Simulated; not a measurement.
Run report: TaNb$_{2}$N$_{3}$, single-point calculation

- system: TaNb$_{2}$N$_{3}$ (R-3m, 6 atoms in the cell)
- method: DFT PBE, scalar-relativistic, plane waves, PAW, spin-polarised

The structure was made by a generator, so it may or may not be a known phase.

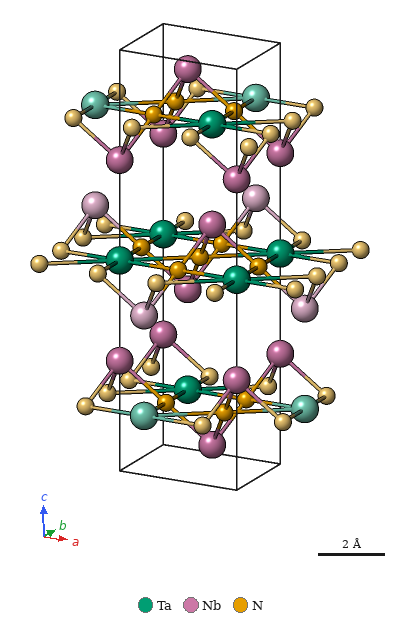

The structure (ball-and-stick view of the cell 3 times as large as that of the calculation, set on its symmetry axes, seen slightly off an axis; neighbours outside the cell are drawn fainter).

## Key numbers

| quantity | value |
| --- | --- |
| outcome | converged |
| space group (tolerance 0.01 Å) | R-3m (166) |
| electrons treated | 54 |
| free energy | −20187.5524 eV |
| Fermi energy | 11.864 eV |
| gap on the k-point mesh | none (metallic) |
| net moment of the cell | 0.00 μB |
| integrated absolute moment | 0.00 μB |
| pressure | 0.04 GPa |
| largest force (length of the vector) | 0.002 eV/Å |
| hardware | 1 thread of AMD EPYC (Zen 3), 189 GiB of memory available, shared host |
| wall time | 58 s |
| peak memory | 0.49 GiB |

## Remarks

The program warns: some starting moments were not kept. Spin–orbit coupling is left out, which matters for Ta.

## Input
```yaml
crystal:
  lattice:
    - [2.5221047923, 1.4561378807, 4.3183601097]
    - [-2.5221047923, 1.4561378807, 4.3183601097]
    - [0.0, -2.9122757615, 4.3183601097]
  atoms:
    - { symbol: Ta, position: [0.5, 0.5, 0.5], spin: 1.0 }
    - { symbol: Nb, position: [0.7384103576, 0.7384103576, 0.7384103576] }
    - { symbol: Nb, position: [0.2615896424, 0.2615896424, 0.2615896424] }
    - { symbol: "N", position: [0.0, 0.0, 0.5] }
    - { symbol: "N", position: [0.5, 0.0, 0.0] }
    - { symbol: "N", position: [0.0, 0.5, 0.0] }
basis:
  ecutwfc: 420
kpoints:
  mp_grid: { grid: [6, 6, 6] }
hamiltonian:
  xc: pbe
scf:
  occupations: { method: gaussian, width: 0.1 }
  lower_state_search: "off"
output:
  forces: true
  stress: true
  eigenvalues: true
  populations: true
magnetization:
  spin_polarized: true
```

Run as:
```bash
dft run input.yaml --threads 1 --pin off --max-ram 2560MiB --backend cpu --events-out ev --progress --plain --runs-dir out
```

## Log
```
Engine: dft, x86_64-unknown-linux-gnu
Pseudopotentials: kind: paw
Pseudopotential: Ta, paw, valence charge 13, recommended cutoff 420 eV (normal), Ta.paw
Pseudopotential: Nb, paw, valence charge 13, recommended cutoff 420 eV (normal), Nb.paw
Pseudopotential: N, paw, valence charge 5, recommended cutoff 420 eV (normal), N.paw
Functional definition: PBE
  parameter kappa = 0.804
  parameter beta = 0.06672455060314922
  exchange = pbe_x(kappa = kappa, mu = beta*pi^2/3)
  correlation = pbe_c(beta = beta)
Crystal: 6 atoms, lattice volume = 95.156 Å³
Basis set: ecut = 420 eV, 1887 PW (Γ), exchange–correlation on 72×72×72 points (8 copies of the dense FFT grid, shifted against one another)
Bands: 34, of which v1, the nominal top of the filled ones, is band 27 counted from 1 (26 counted from 0)
Symmetry: 12 space group operations
Space group: R-3m (ITA 166), of the structure as read, at distance tolerance 4.6e-5 Å
Magnetic group: BNS 166.97 (UNI 1327), of the structure as read, at distance tolerance 4.6e-5 Å
k-points: 32 of 216
Non-local potential: Ta, projectors of the file, l = 0: 3, l = 1: 2, l = 2: 2, l = 3: 1
Non-local potential: Nb, projectors of the file, l = 0: 3, l = 1: 2, l = 2: 2, l = 3: 1
Non-local potential: N, projectors of the file, l = 0: 2, l = 1: 2, l = 2: 1
PAW form: soft (Blöchl's): semilocal exchange-correlation on the pseudo side does not see the compensation charge
PAW one-centre angular grid: Ta, 590 points (default); XC on 64 Gauss nodes
PAW one-centre angular grid: Nb, 590 points (default); XC on 64 Gauss nodes
PAW one-centre angular grid: N, 110 points (default); XC on 64 Gauss nodes
Initial density: superposition of atomic densities (chi_scale 0.1, normalization cell, long waves kept (reshape's long-wave potential 0.01 eV rms))
Starting moments: Σ|m| = 1 μB on 1 of 6 sites
Initial wavefunctions: pseudopotential atomic-orbital guess
Functional: x = pbe(κ = 0.804, μ = 0.2195149727645171), c = pbe(β = 0.06672455060314922)
SCF iter   1: F=—  HF=-20189.290258 eV  |F-HF|=—  |Δ(HF+E_count)|=         —  Δρ=5.07e-2 (↑4.73e-2 ↓5.07e-2)  dr2=1.07e1  dr2_m=2.51e-1  M=0.235 μB ∫|m|=0.319 μB  β_m=0.30  ethr=3.10e-3  ⟨swp⟩=5.3  Hψ=8824  notcnv=0
preconditioner: auto → Kerker (q_TF=auto, 2.482 Å⁻¹)  [metal: Δε(μ)=0.016 eV  Ē_g=7.816 eV  σ=0.100 eV  W_gap=0.09  n_scr=20 (ndim 8)  ℏωp=20.8 eV  f_vac=0.017  D(μ)=2.61/eV (n_scr^D=14)]
spin=Collinear: Kerker preconditioning applied to the charge; magnetization (m = ρ↑ − ρ↓) channel mixes plain (no charge-response kernel on spin).
SCF iter   2: F=—  HF=-20187.803775 eV  |F-HF|=—  |Δ(HF+E_count)|=    1.49e0  Δρ=2.71e-2 (↑2.54e-2 ↓2.71e-2)  dr2=1.93e0  dr2_m=1.35e-1  M=0.203 μB ∫|m|=0.281 μB  β_m=0.30  ethr=3.10e-3  ⟨swp⟩=2.0  Hψ=3996  notcnv=0  defer=100
SCF iter   3: F=—  HF=-20187.578495 eV  |F-HF|=—  |Δ(HF+E_count)|=   2.25e-1  Δρ=1.67e-2 (↑1.67e-2 ↓1.66e-2)  dr2=4.71e-1  dr2_m=7.44e-2  M=0.191 μB ∫|m|=0.227 μB  β_m=0.30  ethr=3.10e-3  ⟨swp⟩=2.0  Hψ=3145  notcnv=0  defer=98
SCF iter   4: F=—  HF=-20187.541983 eV  |F-HF|=—  |Δ(HF+E_count)|=   3.65e-2  Δρ=8.95e-3 (↑8.95e-3 ↓7.92e-3)  dr2=1.16e-1  dr2_m=4.09e-2  M=0.149 μB ∫|m|=0.193 μB  β_m=0.30  ethr=8.73e-4  ⟨swp⟩=2.9  Hψ=4162  notcnv=0  defer=84
SCF iter   5: F=—  HF=-20187.542608 eV  |F-HF|=—  |Δ(HF+E_count)|=   6.25e-4  Δρ=6.16e-3 (↑6.16e-3 ↓5.62e-3)  dr2=5.66e-2  dr2_m=2.25e-2  M=0.133 μB ∫|m|=0.166 μB  β_m=0.30  ethr=2.14e-4  ⟨swp⟩=2.1  Hψ=3479  notcnv=0  defer=83
SCF iter   6: F=—  HF=-20187.541733 eV  |F-HF|=—  |Δ(HF+E_count)|=   8.75e-4  Δρ=4.32e-3 (↑3.81e-3 ↓4.32e-3)  dr2=1.23e-2  dr2_m=1.27e-2  M=0.109 μB ∫|m|=0.144 μB  β_m=0.30  ethr=1.05e-4  ⟨swp⟩=2.0  Hψ=2809  notcnv=0  defer=83
SCF iter   7: F=—  HF=-20187.546266 eV  |F-HF|=—  |Δ(HF+E_count)|=   4.53e-3  Δρ=3.27e-3 (↑3.27e-3 ↓2.97e-3)  dr2=7.28e-3  dr2_m=7.32e-3  M=0.094 μB ∫|m|=0.123 μB  β_m=0.30  ethr=2.27e-5  ⟨swp⟩=2.0  Hψ=2996  notcnv=0  defer=83
Mixer restart at iter 7: flushing history
spin-set hold released at iteration 7 (site moments contracting): the magnetisation degrees of freedom join the quasi-Newton model from the next iteration; the mixer history was flushed
SCF iter   8: F=—  HF=-20187.547520 eV  |F-HF|=—  |Δ(HF+E_count)|=   1.25e-3  Δρ=2.34e-3 (↑2.34e-3 ↓2.22e-3)  dr2=1.77e-3  dr2_m=4.28e-3  M=0.079 μB ∫|m|=0.107 μB  β_m=0.59  ethr=1.35e-5  ⟨swp⟩=2.1  Hψ=2562  notcnv=0  defer=83
SCF iter   9: F=—  HF=-20187.550899 eV  |F-HF|=—  |Δ(HF+E_count)|=   3.38e-3  Δρ=9.69e-4 (↑9.69e-4 ↓9.53e-4)  dr2=1.70e-3  dr2_m=5.65e-4  M=0.042 μB ∫|m|=0.063 μB  β_m=0.62  ethr=3.28e-6  ⟨swp⟩=2.0  Hψ=2905  notcnv=0  defer=83
SCF iter  10: F=—  HF=-20187.551862 eV  |F-HF|=—  |Δ(HF+E_count)|=   9.63e-4  Δρ=2.95e-4 (↑2.75e-4 ↓2.95e-4)  dr2=2.52e-4  dr2_m=5.06e-5  M=0.017 μB ∫|m|=0.031 μB  β_m=0.81  ethr=3.14e-6  ⟨swp⟩=2.0  Hψ=2883  notcnv=0  defer=83
SCF iter  11: F=—  HF=-20187.552254 eV  |F-HF|=—  |Δ(HF+E_count)|=   3.91e-4  Δρ=1.31e-4 (↑1.27e-4 ↓1.31e-4)  dr2=1.18e-4  dr2_m=5.01e-6  M=0.004 μB ∫|m|=0.011 μB  β_m=0.84  ethr=4.67e-7  ⟨swp⟩=2.1  Hψ=3718  notcnv=0  defer=83
SCF iter  12: F=—  HF=-20187.552331 eV  |F-HF|=—  |Δ(HF+E_count)|=   7.74e-5  Δρ=6.10e-5 (↑6.04e-5 ↓6.10e-5)  dr2=7.54e-6  dr2_m=2.52e-6  M=-0.003 μB ∫|m|=0.004 μB  β_m=0.92  ethr=2.19e-7  ⟨swp⟩=2.0  Hψ=3260  notcnv=0  defer=83
SCF iter  13: F=—  HF=-20187.552363 eV  |F-HF|=—  |Δ(HF+E_count)|=   3.24e-5  Δρ=2.40e-5 (↑2.40e-5 ↓1.89e-5)  dr2=6.59e-7  dr2_m=3.59e-7  M=-0.002 μB ∫|m|=0.002 μB  β_m=0.96  ethr=1.40e-8  ⟨swp⟩=2.0  Hψ=3431  notcnv=0  defer=83
iter 14 did not close the SCF: its close was put off for a magnetic moment that had not settled (scf_convergence_deferred on its scf_iter line)
SCF iter  14: F=-20187.552365 eV  HF=-20187.552365 eV  |F-HF|=9.92e-8  |Δ(HF+E_count)|=   1.45e-6  Δρ=9.41e-6 (↑8.77e-6 ↓9.41e-6)  dr2=4.21e-8  dr2_m=6.74e-8  M=-0.000 μB ∫|m|=0.001 μB  β_m=0.98  ethr=1.85e-10  ⟨swp⟩=9.4  Hψ=10212  notcnv=0
iter 15 did not close the SCF: its close was put off for a magnetic moment that had not settled (scf_convergence_deferred on its scf_iter line)
SCF iter  15: F=-20187.552365 eV  HF=-20187.552365 eV  |F-HF|=5.70e-9  |Δ(HF+E_count)|=   1.87e-7  Δρ=3.11e-6 (↑3.11e-6 ↓2.20e-6)  dr2=6.91e-9  dr2_m=5.66e-9  M=0.000 μB ∫|m|=0.000 μB  β_m=0.99  ethr=7.80e-11  ⟨swp⟩=2.5  Hψ=7286  notcnv=0
iter 16 did not close the SCF: its close was put off for a magnetic moment that had not settled (scf_convergence_deferred on its scf_iter line)
SCF iter  16: F=-20187.552365 eV  HF=-20187.552365 eV  |F-HF|=2.84e-10  |Δ(HF+E_count)|=   1.31e-8  Δρ=6.54e-7 (↑4.89e-7 ↓6.54e-7)  dr2=2.75e-10  dr2_m=2.32e-10  M=0.000 μB ∫|m|=0.000 μB  β_m=1.00  ethr=1.28e-11  ⟨swp⟩=1.4  Hψ=6511  notcnv=0
SCF iter  17: F=-20187.552365 eV  HF=-20187.552365 eV  |F-HF|=1.75e-10  |Δ(HF+E_count)|=  6.18e-10  Δρ=3.02e-7 (↑3.02e-7 ↓1.90e-7)  dr2=2.49e-10  dr2_m=1.30e-11  M=0.000 μB ∫|m|=0.000 μB  ethr=1.00e-12  ⟨swp⟩=1.0  Hψ=5867  notcnv=0
WARN: the starting moments were not kept: the SCF closed with an absolute magnetisation of 1.1e-5 μB, where they sum to 1 μB in size (1 site). That is at most 0.1 of that sum. Measured as dr2_m measures the in/out step, that magnetisation stands 7.7e-12 eV from none, at or under the dr2_threshold of 1.0e-7 eV: it is no larger than a step whose dr2_m would equal this threshold. The system may hold no moment; this SCF shows only that its start led to no more than that. To try another start: raise the starting moments (crystal.atoms[].spin, magnetization.per_species, magnetization.initial_magnetization, or on a non-collinear deck that types none of these the spinor_matrix: blocks that start its atoms; where the total moment is fixed, keep their sum and leave initial_magnetization as it is; typed ones take the place of any that the run laid by itself, positive ones on a crystal's lanthanoids without a Hubbard term where scf.initial_density.shell_occupations: [] is typed) or, if the notice of its spin-set hold's release reads "site moments contracting" or "site moments show no strong build", lengthen the hold (scf.mixing.spin_hold: { on: { confirm: 4 } }). Each may lead to a state that holds a moment. A second SCF, from the converged charge density, with the starting moments and any scf.initial_density.shell_occupations laid on it anew, would have followed, and was not run: the deck does not ask for one (magnetization.retry_lost_moments is false, the default). To let it run, set magnetization.retry_lost_moments: true and run the deck again, where that key's refused combinations let it; where memory then withholds it, that run's warning says so.
SCF 1 converged in 17 iterations: F = -20187.552365 eV  dr2 = 2.49e-10
  greatest PAW one-centre occupation: 0.999 electrons in one spin orbital (limit 2), on the Ta atom at site 0 (counted from 0), in its partial waves of l = 0
```

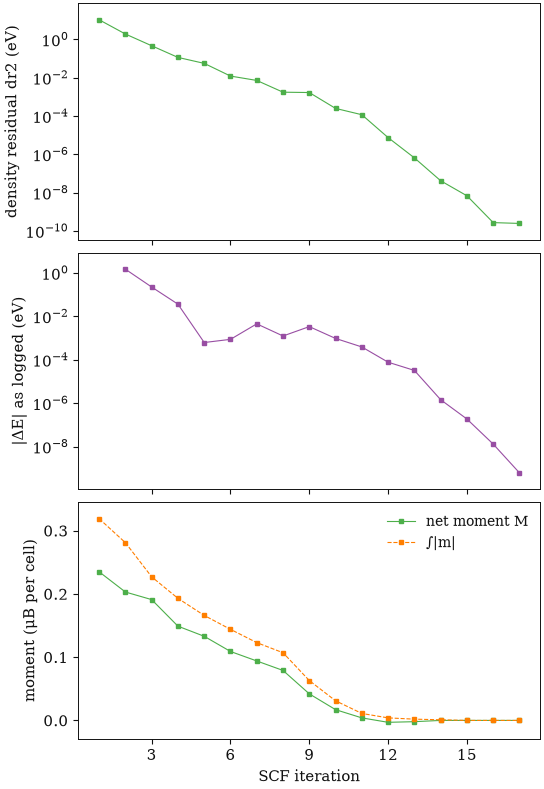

Convergence of the self-consistent field: density residual dr2, size of the energy change and magnetic moment against the SCF iteration. The residual falls at every step. The net moment goes from 0.2 to 0.0 μB per cell, and ∫|m| falls to zero.

```
SCF converged after 17 iterations
Magnetization: 0.0000 μB (27.0000 up, 27.0000 down)
Absolute magnetization: 0.0000 μB (∫|ρ↑−ρ↓|, with the PAW one-centre terms)
Spin contamination: 0.0000 ħ² per cell (⟨S²⟩ above its minimum at these occupations)
Per-site moments (μB) at R_I (Å): [(1.7807617862594126e-6, 1.0403682268146344), (9.799415674277254e-7, 0.7861978544252173), (9.799415674101802e-7, 0.7861978544252175), (-5.045087111471519e-7, 0.7861978544252174), (-5.045087111179519e-7, 0.7861978544252173), (-5.045087110637497e-7, 0.7861978544252173)]
Free energy (F): -20187.552365 eV
Harris-Foulkes:  -20187.552365 eV  (|F-HF|=1.75e-10)
Internal energy: -20187.533421 eV  (E = F + TS)
E sigma→0 (E₀):  -20187.542893 eV
Entropy (-TS):   -0.018944 eV (-3.157 meV/atom)
Fermi energy:    11.863562 eV
--- Per-component energies (eV) ---
  E_band       = -472.558345
  E_kinetic    = 1540.505002
  E_local      = -3674.702546  (includes V_loc(G=0)·N_el)
  E_nonlocal   = 388.114111
  E_hartree    = 1254.892622
  E_xc         = -745.941871
  E_vxc        = -853.800230  (∫ρ·V_xc dr)
  E_paw        = -14922.532112  (= ΣΔE_a)
  E_vpaw       = -382.460336  (= ΣTr[D̂ρ^β])
  E_aug_tail   = 0.000401  (compensation charges beyond the density's cutoff)
  E_ewald      = -4027.869028
  E_smearing   = -0.018944  (= −TS)
  E_closure    = -0.000000  (closes the sum)
  Σ components = -20187.552365   (vs F -20187.552365, Δ=0.00e0)
--- Forces (eV/Å), atoms counted from 1 ---
  atom   1  Ta    -0.00000000     0.00000000     0.00000000
  atom   2  Nb    -0.00000000     0.00000000    -0.00249516
  atom   3  Nb     0.00000000    -0.00000000     0.00249516
  atom   4  N      0.00000000     0.00000000     0.00000000
  atom   5  N     -0.00000000     0.00000000     0.00000000
  atom   6  N      0.00000000    -0.00000000     0.00000000
  max |Σ_I F_I| component: 1.16e-18 eV/Å
--- Stress (GPa, compression-positive) ---
       -0.014102       0.000000       0.000000
        0.000000      -0.014102      -0.000000
        0.000000      -0.000000       0.147332
  P = ⅓ Tr σ = 0.0397 GPa (0.397 kbar)
--- Band table (eV; the first three rows and the last of 64) ---
  k-point 0 ↑: bands = ["-57.1070", "-43.2873", "-43.2677", "-23.6562", "-23.6562", "-23.1858", "-19.6881", "-19.5873", "-19.5873", "-19.5373", "-19.4596", "-19.4596", "-3.0623", "-1.8112", "-1.8112", "6.0586", "6.0586", "6.1591", "7.3007", "7.3007", "8.4668", "9.1937", "10.2146", "10.2146", "11.1227", "11.4363", "11.4363", "12.0635", "12.6951", "12.6951", "13.5433", "13.5433", "13.8881", "14.8617"]
  k-point 1 ↑: bands = ["-57.1070", "-43.2860", "-43.2690", "-23.6574", "-23.6570", "-23.1859", "-19.6772", "-19.5786", "-19.5786", "-19.5465", "-19.4709", "-19.4679", "-2.9429", "-1.8584", "-1.7768", "5.8563", "6.1665", "6.3394", "7.1027", "7.2387", "7.9666", "9.5384", "9.6489", "10.5550", "10.6772", "10.7819", "11.5491", "12.0154", "12.9350", "13.2967", "13.6590", "13.8253", "13.9001", "14.9222"]
  k-point 2 ↑: bands = ["-57.1070", "-43.2826", "-43.2724", "-23.6597", "-23.6584", "-23.1862", "-19.6488", "-19.5784", "-19.5551", "-19.5506", "-19.4971", "-19.4905", "-2.6410", "-2.0110", "-1.7065", "5.4531", "6.4695", "6.8229", "6.8397", "7.1552", "7.4159", "8.4779", "9.1644", "10.1564", "10.4706", "11.1534", "11.8569", "12.1964", "13.0728", "13.1984", "14.0078", "14.3649", "14.6828", "15.2388"]
  k-point 31 ↓: bands = ["-57.1069", "-43.2826", "-43.2725", "-23.6577", "-23.6577", "-23.1822", "-19.6479", "-19.5887", "-19.5255", "-19.5255", "-19.5207", "-19.5207", "-2.8871", "-1.7819", "-1.7819", "6.1832", "6.3550", "6.3550", "6.9310", "6.9310", "7.1144", "9.3253", "10.0774", "10.0774", "11.1440", "11.3020", "11.3020", "12.8187", "12.8187", "13.1017", "13.8463", "14.3511", "14.3511", "15.1162"]
--- Löwdin populations: 6 sites ---
  site symbol       q [e]    m [muB]
     0     Ta     12.3529     0.0000
     1     Nb     12.4117     0.0000
     2     Nb     12.4117     0.0000
     3      N      5.4885    -0.0000
     4      N      5.4885    -0.0000
     5      N      5.4885    -0.0000
  spilling = 0.006633 (of n_electrons = 54.000000)
```

## File populations.tsv
```
# site	symbol	l	j	q_up	q_dn
# orbitals = lowdin
# n_electrons = 54.000000
# spilling = 0.006633
0	Ta	0_5S	-	0.982012	0.982012
0	Ta	0_6S	-	0.364987	0.364986
0	Ta	1_5P	-	2.993128	2.993128
0	Ta	2_5D	-	1.836329	1.836326
1	Nb	0_4S	-	0.964368	0.964368
1	Nb	0_5S	-	0.330007	0.330007
1	Nb	1_4P	-	2.974330	2.974330
1	Nb	2_4D	-	1.937142	1.937140
2	Nb	0_4S	-	0.964368	0.964368
2	Nb	0_5S	-	0.330007	0.330007
2	Nb	1_4P	-	2.974330	2.974330
2	Nb	2_4D	-	1.937142	1.937140
3	N	0_2S	-	0.770093	0.770093
3	N	1_2P	-	1.974163	1.974163
4	N	0_2S	-	0.770093	0.770093
4	N	1_2P	-	1.974163	1.974163
5	N	0_2S	-	0.770093	0.770093
5	N	1_2P	-	1.974163	1.974163
```

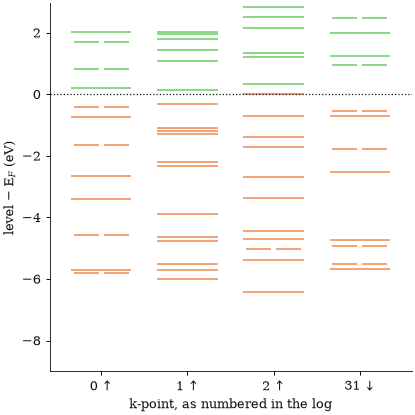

Kohn–Sham levels near the Fermi level (dotted) at the few k-points that the log prints; levels within 0.02 eV of each other stand side by side. The system is metallic on the full mesh.
